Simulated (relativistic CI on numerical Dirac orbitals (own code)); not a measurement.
Relativistic CI calculation, with input and output: Ni⁴⁺

Ni⁴⁺. Computed at this level: Dirac-Coulomb-Breit CI, KLI orbitals optimised for each configuration, model QED (radiative potential, 1s self-energy scaled to tabulated hydrogen-like ionisation energies), valence Slater integrals scaled by 0.7, one configuration in a parametric crystal field (relativistic CI on numerical Dirac orbitals, in-house).

## Summary

| quantity | value |
| --- | --- |
| outcome | converged |
| levels computed | 91 |
| hardware | 1 CPU thread, shared host |

## The input
```
atom Ni  Z=28  charge=4  electrons=24
nucleus A=58  rms_radius_fm=3.7757
hamiltonian dirac-coulomb  breit=on  qed=on  c_scale=1
orbitals kli  potential=per-configuration
slater_scale 0.7
correlation none
mixing on
configurations
  [Ar] 3d6
end
crystal_field Oh 10Dq=9000
```

The program writes its results to a structured record and prints no log; tables and figures of this report are taken from that record.

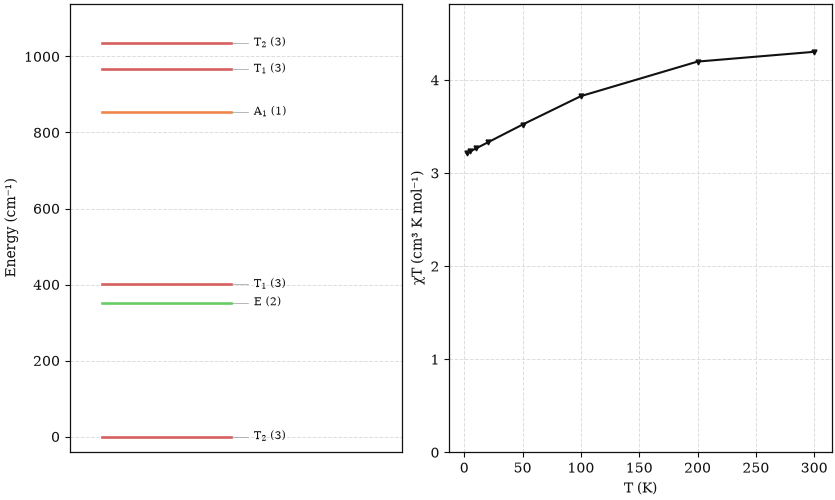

Fig. 1: Ni⁴⁺ (3d⁶) in a field of Oh symmetry with 10Dq = 9,000 cm⁻¹. Labels give the double-group representation and, in brackets, the degeneracy; the lowest 6 of 91 levels are drawn. One open-shell configuration in a parametric field without covalency; powder susceptibility by Van Vleck's formula. The ground level is T₂, a triplet, with total spin S = 2.00 (from expectation values). The next level lies at 352 cm⁻¹ (E). The field lowers the ground state by 3,390 cm⁻¹ against the free ion. χT is 3.21 cm³ K mol⁻¹ at 2 K, 3.52 at 50 K and 4.30 at 300 K, an effective moment of 5.87 μB at room temperature.
